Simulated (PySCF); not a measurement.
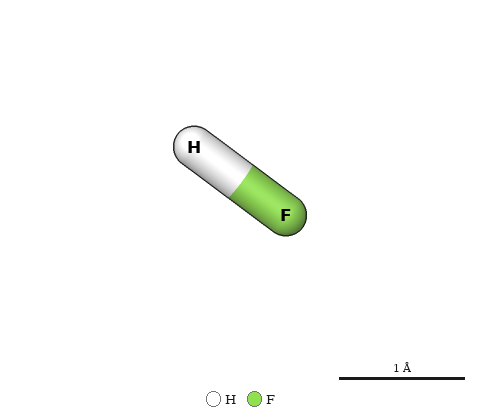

Source: calculation with PySCF.

Rendered structure (stick style). Every bond is drawn as one stick, whatever its order.

> Give the formula.

HF, 2 atoms: 1 hydrogen and 1 fluorine.

> Give the symmetry (Schoenflies symbol).

C∞v.

> Count the bonded pairs by element.

1 F–H. Sticks follow a distance rule.

Time and hardware: the PBE0-D4/def2-TZVP relaxation behind this (2 atoms in its input) took 2 s on 4 threads of Arm Neoverse V1. The host was shared with other jobs.
